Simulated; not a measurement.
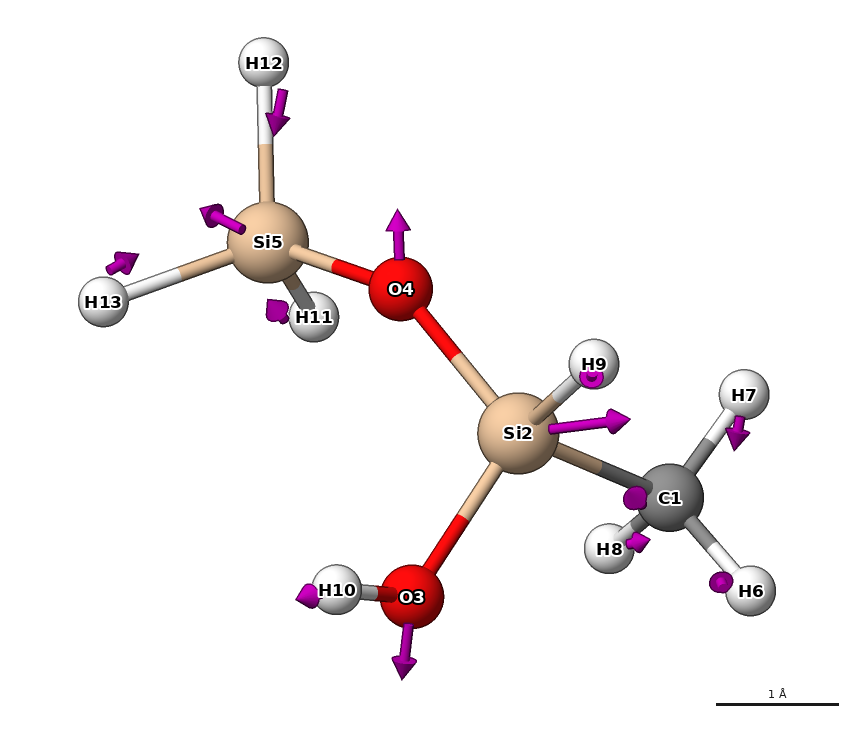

Arrows show the forces on the atoms, 10 Å of arrow for 1 eV/Å; forces under a tenth of the largest aren't drawn. Level of theory: r2SCAN-D4/def2-TZVPP.

### On which atom is the force largest, and how large is it?

On Si2: 0.08 eV/Å.

### Along which bond is the force strongest?

Si2–H9, now 1.485 Å: the forces pull its atoms together, so a first step downhill shortens it.

List the force components in the frame of the picture (x right, y up, z towards the viewer), in eV/Å.

```tsv
atom	Fx	Fy	Fz
C1	−0.01	0.01	0.03
Si2	0.07	0.01	0.04
O3	−0.01	−0.05	−0.02
O4	0.00	0.04	0.00
Si5	−0.04	0.02	−0.03
H6	−0.01	0.01	−0.02
H7	−0.01	−0.03	−0.01
H8	0.02	0.00	0.01
H9	0.00	−0.01	−0.03
H10	−0.02	−0.01	0.02
H11	−0.01	0.02	0.02
H12	−0.01	−0.04	−0.01
H13	0.03	0.01	−0.02
```

The r2SCAN-D4/def2-TZVPP single point behind this (13 atoms in its input) took 3.5 s of wall time on one NVIDIA H100 GPU, with 2 threads of AMD EPYC 7R13. The host and GPU were shared, and the program was a development build.
